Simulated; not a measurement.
# Single-point calculation, with input and output: Ga2SbAs

- system: Ga2SbAs (P3m1, 4 atoms in the cell)
- method: DFT, PBE, plane waves, PAW

The structure was built on a prototype by a generator; it need not be a known phase. The geometry comes from this level: r2SCAN.

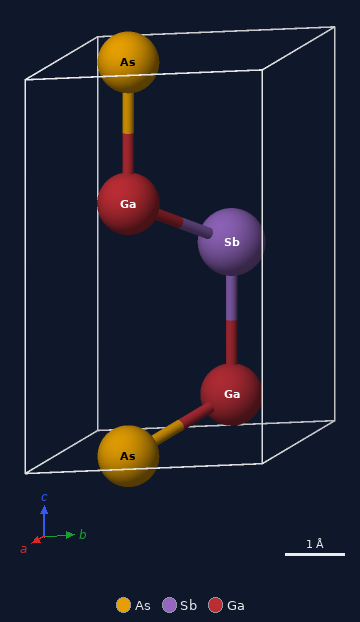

The input geometry (ball-and-stick view of the cell of the calculation, seen slightly off an axis).

Outcome

| quantity | value |
| --- | --- |
| outcome | refused by the program |
| space group (tolerance 0.01 Å) | P3m1 (156) |
| hardware | 4 threads of Intel Xeon (Granite Rapids), 64 GiB of memory available, shared host |

What went wrong

Some settings of this run were drawn to be unusual or wrong. The program refused the input: “inconsistent input (total_charge): 100 leaves -44.000 electrons of the 56 valence electrons — a charged cell must keep at least one electron”

The input
```yaml
crystal:
  lattice:
    - [4.1654452396, 0.0, 0.0]
    - [-2.0827226198, 3.6073813955, 0.0]
    - [0.0, 0.0, 6.8697822338]
  atoms:
    - { symbol: As, position: [0.6666666667, 0.3333333333, -0.0006127987] }
    - { symbol: Sb, position: [0.3333333333, 0.6666666667, 0.4985818675] }
    - { symbol: Ga, position: [0.6666666667, 0.3333333333, 0.6406815921] }
    - { symbol: Ga, position: [0.3333333333, 0.6666666667, 0.1113493391] }
kpoints:
  mp_grid: { grid: [6, 6, 4] }
hamiltonian:
  xc: pbe
scf:
  occupations: { method: fermi_dirac, width: 0.02 }
  n_extra_bands: 5
  max_iter: 58
output:
  forces: true
  stress: true
  eigenvalues: true
total_charge: 100
```

Run as:
```bash
dft run input.yaml --threads 4 --pin off --max-ram 3686MiB --backend cpu --events-out ev --progress --plain --runs-dir out
```

The program's output
```
Error: inconsistent input (total_charge): 100 leaves -44.000 electrons of the 56 valence electrons — a charged cell must keep at least one electron
```

Time and hardware: the run behind this (4 atoms in its input) lasted 0.04 s of wall time on 4 threads of Intel Xeon 6975P-C (Granite Rapids). The machine was shared, so the time is rough. The program was a development build.
